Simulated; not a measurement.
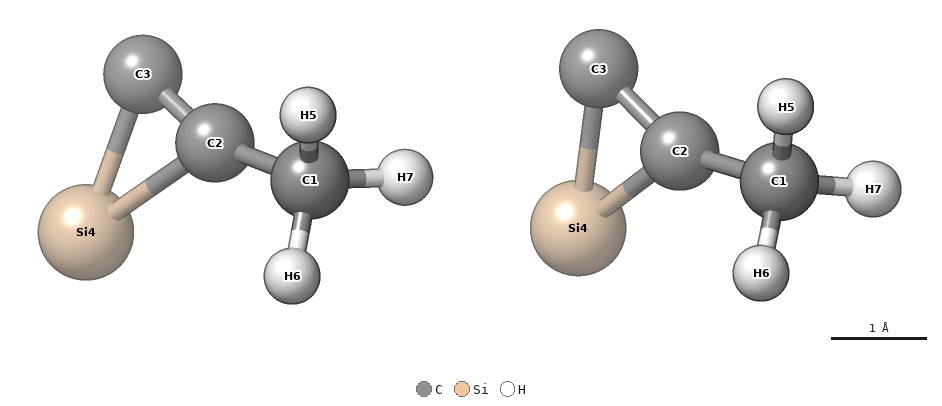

Two geometries of C3H3Si (multiplicity 2), drawn at one scale. One is the start of a relaxation, the other its converged end. Style: ball-and-stick. Shown from a free direction.

The calculation used UKS PBE/6-31G. (collinear spin; force threshold 0.015 eV/Å; at most 40 steps)

**Which geometry has the lower energy?**

The right one is the relaxed one. The run was meant to prepare an end point of a later path (torsion) calculation, from a guessed geometry; whether the relaxed structure still is that end point isn't judged here. The largest move after the best rigid fit is that of Si4, 0.24 Å. By element the largest moves are Si 0.24 Å, C 0.23 Å, H 0.15 Å. Some distances before and after: C2–Si4 2.193 → 2.015 Å, C2–C3 1.271 → 1.334 Å, C3–Si4 1.909 → 1.942 Å, C1–C2 1.457 → 1.479 Å. Among the angles between lasting bonds that change: C2–C3–Si4 84.7° → 73.3°, C1–C2–C3 161.0° → 150.5°, C3–C2–Si4 60.1° → 67.3°. The energy falls by 0.206 eV in 13 accepted moves (15 points after the start). Largest force component: 1.9 eV/Å at the start, 0.0051 eV/Å at the end. The line search rejected the trial steps at points 13, 14 of the run, counted from 0. The forces were under the threshold at step 6 (counted from 0), but the run went on from there.

Run time: the PBE/6-31G relaxation behind this (7 atoms in its input) took 34 s (wall time) on one thread of Arm Neoverse V2, with a peak memory of 0.12 GiB. Command: `dft run input.yaml --threads 1 --pin off --max-ram 2048MiB --backend cpu --events-out ev --progress --plain --runs-dir out`. The host was shared, so the time is rough. The program was a development build.
